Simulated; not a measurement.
# Al2W: from a guess to a relaxed structure, part 2 of 2

Aim: relax a trial structure of Al2W and see where it ends.

DFT PBE, scalar-relativistic, plane waves, PAW. The steps go on from the part before.

## 4. Relaxation on the finer mesh

The end of the coarse run is made exact in the group found at a tolerance of 0.06 Å and reduced to its primitive cell.

Input file input.yaml:

```yaml
crystal:
  lattice:
    - [2.7437007835, 0.0, 0.0]
    - [-1.3718503917, 2.3761145789, 0.0]
    - [0.0, 0.0, 8.3520165228]
  atoms:
    - { symbol: Al, position: [0.0, 0.0, 0.6798059596] }
    - { symbol: Al, position: [0.0, 0.0, 0.3201940404] }
    - { symbol: W, position: [0.0, 0.0, 0.0] }
basis:
  ecutwfc: 420
kpoints:
  mp_grid: { grid: [18, 18, 6] }
hamiltonian:
  xc: pbe
scf:
  occupations: { method: gaussian, width: 0.1 }
output:
  forces: true
  stress: true
  eigenvalues: true
  write_density: true
  write_potential: true
  elf: true
  volumetric_format: npy
relax:
  adjacent_minimum: "off"
  f_tol: 0.01
  max_steps: 80
  cell: { stress_tol: 0.05 }
```

Started as:

```
$ dft run input.yaml --threads 1 --pin off --max-ram 2048MiB --backend cpu --events-out ev --progress --plain --runs-dir out
```

Output (excerpt; [...] marks lines left out):

```text
Warning: RAYON_NUM_THREADS=1 ignored (pool sized by the plan → 1); use --threads N
[...]
Pseudopotentials: kind: paw
Pseudopotential: Al, paw, valence charge 3, recommended cutoff 420 eV (normal), Al.paw
Pseudopotential: W, paw, valence charge 14, recommended cutoff 420 eV (normal), W.paw
Functional definition: PBE
[...]
Crystal: 3 atoms, lattice volume = 54.450 Å³
Basis set: ecut = 420 eV, 1065 PW (Γ), exchange–correlation on 40×40×120 points (8 copies of the dense FFT grid, shifted against one another)
Bands: 14, of which v1, the nominal top of the filled ones, is band 10 counted from 1 (9 counted from 0)
Symmetry: 24 space group operations
Space group: P6/mmm (ITA 191), of the structure as read, at distance tolerance 3.8e-5 Å
k-points: 148 of 1944
[...]
SCF iter   1: F=—  HF=-11458.052801 eV  |F-HF|=—  |Δ(HF+E_count)|=         —  Δρ=5.46e-3  dr2=1.65e-1  ethr=1.77e-3  ⟨swp⟩=5.5  Hψ=12312  notcnv=0
[...]
        0.000000      -0.046690       0.000000
        0.000000       0.000000       0.048607
  P = ⅓ Tr σ = -0.0149 GPa (-0.149 kbar)
--- Band table (eV; the first three rows and the last of 148) ---
  k-point 0: bands = ["-63.0061", "-27.3633", "-26.5789", "-26.5789", "0.7978", "2.3185", "3.7277", "6.6341", "9.8133", "10.5421", "10.5421", "12.6417", "14.0697", "14.0697"]
[...]
--- Relaxed structure (3 steps of the walk, 3 accepted, 1 SCFs on fresh bases) ---
  F+E_penalty+E_count = -11458.05438258 eV   max|allowed force component| = 6.539e-3 eV/Å   (the final SCF, on the basis selected at the relaxed cell)
  cell:  # Å, volume = 55.1886 Å³
    - [2.7297937852706036, -2.872116959703342e-11, 0.0]
    - [-1.3648968926104283, 2.364070765151586, 0.0]
    - [0.0, 0.0, 8.551831091037487]
  atoms:
    - { symbol: Al, position: [-6.655085594492663e-38, -1.4071831406478297e-37, 0.6833219341560544] }
    - { symbol: Al, position: [-6.655085594492663e-38, -1.4071831406478297e-37, 0.3166780658439455] }
    - { symbol: W, position: [1.3310171188985326e-37, 2.8143662812956595e-37, -1.7308429559508378e-20] }
```

It took 52 s on 1 thread of Arm Neoverse N1, shared host; peak memory 0.47 GiB.

Relaxation path:

| step | E - E(step 1) (eV/cell) | largest force component (eV/Å) | pressure (GPa) | volume (Å³) |
| --- | --- | --- | --- | --- |
| 1 | 0.0000 | 0.0544 | 0.25 | 54.45 |
| 2 | -0.0127 | 0.0226 | -0.06 | 55.21 |
| 3 | -0.0128 | 0.0064 | -0.02 | 55.19 |
| 4 | -0.0131 | 0.0065 | -0.01 | 55.19 |

Step 1 is the start. Step 4 repeats the geometry before it on a plane-wave basis chosen anew for that cell, so its energy need not be comparable with the rows above.

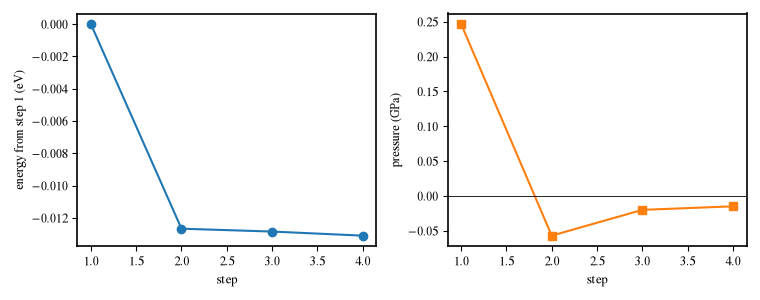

Energy and pressure along the relaxation.

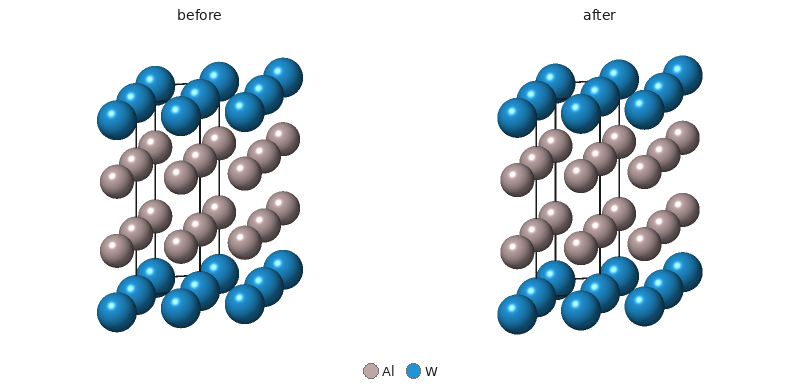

The structure before (left) and after (right) the relaxation, drawn at the same scale.

|  | before | after | change |
| --- | --- | --- | --- |
| a (Å) | 2.744 | 2.730 | -0.5 % |
| b (Å) | 2.744 | 2.730 | -0.5 % |
| c (Å) | 8.352 | 8.552 | +2.4 % |
| volume (Å³/atom) | 18.15 | 18.40 | +1.4 % |
| shortest distance (Å) | 2.674 | 2.708 | +1.3 % |
| space group (0.01 Å) | P6/mmm | P6/mmm | same |

Forces and stress were held to the start's 24 operations: a distortion of lower symmetry was not tested.

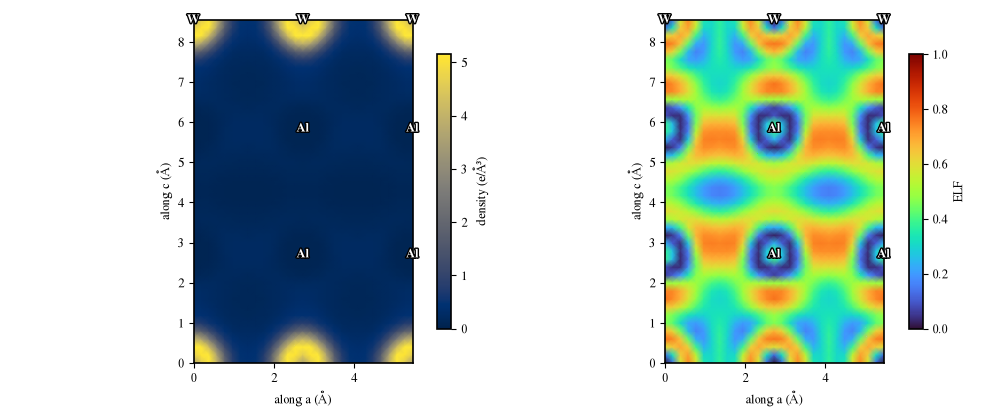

Density (left) and ELF (right) in a lattice plane of the grid's cell (edges 2.73 and 8.55 Å, at 0.000 of the third edge), which holds Al and W. Only atoms in the plane are labelled. Both are smooth fields of the valence electrons: close to the nuclei they are not physical.

Maxima of ELF outside the ion cores: 0.77 on the Al–W line, 1.1 Å from Al; 0.75 on the Al–Al line, 1.1 Å from Al; 0.51 between the atoms, 1.5 Å from W.

## 5. Changing settings: ecutwfc 300 eV, mp_grid.shift [0.5, 0.5, 0.5], occupations.method tetrahedron_uncorrected, width left out

Input file input.yaml:

```yaml
crystal:
  lattice:
    - [2.7297937853, 0.0, 0.0]
    - [-1.3648968926, 2.3640707652, 0.0]
    - [0.0, 0.0, 8.551831091]
  atoms:
    - { symbol: Al, position: [0.0, 0.0, 0.6833219342] }
    - { symbol: Al, position: [0.0, 0.0, 0.3166780658] }
    - { symbol: W, position: [0.0, 0.0, 0.0] }
basis:
  ecutwfc: "300 eV"
kpoints:
  mp_grid: { grid: [18, 18, 6], shift: [0.5, 0.5, 0.5] }
hamiltonian:
  xc: pbe
scf:
  occupations: { method: tetrahedron_uncorrected }
output:
  forces: true
  eigenvalues: true
  stress: true
```

Started as:

```
$ dft run input.yaml --threads 1 --pin off --max-ram 2048MiB --backend cpu --events-out ev --progress --plain --runs-dir out
```

Output (excerpt; [...] marks lines left out):

```text
Warning: basis.ecutwfc = 300 eV is below the records' recommended 420 eV, and the density's cutoff is lower with it unless basis.ecutrho_ratio is high enough to keep the records' density cutoff: compare with a run at a higher cutoff
Warning: crystal.symmetry: narrowed to the stabiliser of the k-point mesh — unitary ops 24 → 8; excluded 16 operations that carry a point of the 18×18×6 mesh (shift [0.5, 0.5, 0.5]) off the mesh (the run samples exactly the mesh kpoints.mp_grid names, as under crystal.symmetry.detect: [...]
Warning: RAYON_NUM_THREADS=1 ignored (pool sized by the plan → 1); use --threads N
[...]
Pseudopotentials: kind: paw
Pseudopotential: Al, paw, valence charge 3, recommended cutoff 420 eV (normal), Al.paw
Pseudopotential: W, paw, valence charge 14, recommended cutoff 420 eV (normal), W.paw
Functional definition: PBE
[...]
Crystal: 3 atoms, lattice volume = 55.189 Å³
Basis set: ecut = 300 eV, 649 PW (Γ), exchange–correlation on 32×32×100 points (8 copies of the dense FFT grid, shifted against one another)
Bands: 14, of which v1, the nominal top of the filled ones, is band 10 counted from 1 (9 counted from 0)
Symmetry: 8 space group operations
k-points: 270 of 1944
[...]
SCF iter   1: F=—  HF=-11457.940341 eV  |F-HF|=—  |Δ(HF+E_count)|=         —  Δρ=6.97e-3  dr2=2.55e-1  ethr=1.77e-3  ⟨swp⟩=6.1  Hψ=23167  notcnv=0
[...]
SCF iter   7: F=-11457.922098 eV  HF=-11457.922098 eV  |F-HF|=1.18e-8  |Δ(HF+E_count)|=   4.03e-7  Δρ=1.03e-5  dr2=3.87e-8  ethr=5.00e-10  ⟨swp⟩=3.1  Hψ=14299  notcnv=0
[...]
SCF converged after 7 iterations
Free energy (F): -11457.922098 eV
[...]
E sigma→0 (E₀):  -11457.922098 eV
Entropy (-TS):   -0.000009 eV (-0.003 meV/atom)
Fermi energy:    10.511811 eV
[...]
--- Forces (eV/Å), atoms counted from 1 ---
  atom   1  Al     0.00000000     0.00000000    -0.02872753
  atom   2  Al     0.00000000     0.00000000     0.02872753
  atom   3  W      0.00000000     0.00000000     0.00000000
[...]
--- Stress (GPa, compression-positive) ---
        0.912809      -0.146903       0.000000
       -0.146903       0.743179       0.000000
        0.000000       0.000000       0.181350
  P = ⅓ Tr σ = 0.6124 GPa (6.124 kbar)
--- Band table (eV; the first three rows and the last of 270) ---
  k-point 0: bands = ["-63.0201", "-27.3742", "-26.6106", "-26.5832", "0.8724", "2.3089", "3.9098", "6.7167", "9.7054", "10.4671", "10.6643", "12.8033", "13.9870", "14.0410"]
[...]
```

It took 12 s on 1 thread of Arm Neoverse N1, shared host; peak memory 0.43 GiB.

| run | ending | energy change | pressure (GPa) | gap (eV) | force (eV/Å) | cycles | time |
| --- | --- | --- | --- | --- | --- | --- | --- |
| step 4 | converged | 0 | 0.0 | 0.00 | 0.01 | - | 52 s |
| variant | converged | +42.8 meV/atom (σ→0) | 0.6 | 0.00 | 0.03 | 7 | 12 s |

Changing the cutoff, k-point mesh and smearing moves the energy by +42.8 meV/atom (σ→0 values), and the pressure goes from 0.0 to 0.6 GPa and the largest force goes from 0.01 to 0.03 eV/Å. More than one kind of setting changed, and this run alone doesn't tell their shares apart. The log warns that the cutoff is under what these potentials recommend, so the shift holds truncation error. The variant is not converged in its settings.

## 6. Results

The summary covers parts 1 to 2. Changes of volume or cell count from the first structure of part 1.

| quantity | value |
| --- | --- |
| symmetry at the end (tolerance 0.05 Å) | space group P6/mmm (No. 191) |
| conventional cell | a = 2.730 Å, b = 2.730 Å, c = 8.552 Å, α = 90.00°, β = 90.00°, γ = 120.00° |
| volume | 18.40 Å³/atom |
| energy over the elements | +0.59 eV/atom |
| gap on the mesh | none (metal) |

What this shows: The space group P6/mmm (No. 191) is kept, and the volume per atom grows by 18.2 % from the first guess. The formation energy is positive, so the separate elements lie lower. No finished test with a distortion of lower symmetry is shown, so the end may be a saddle point. The runs treat W without spin-orbit coupling. Where forces pass 15 eV/Å atoms stand far too close, the PAW spheres overlap strongly and those numbers are rough.
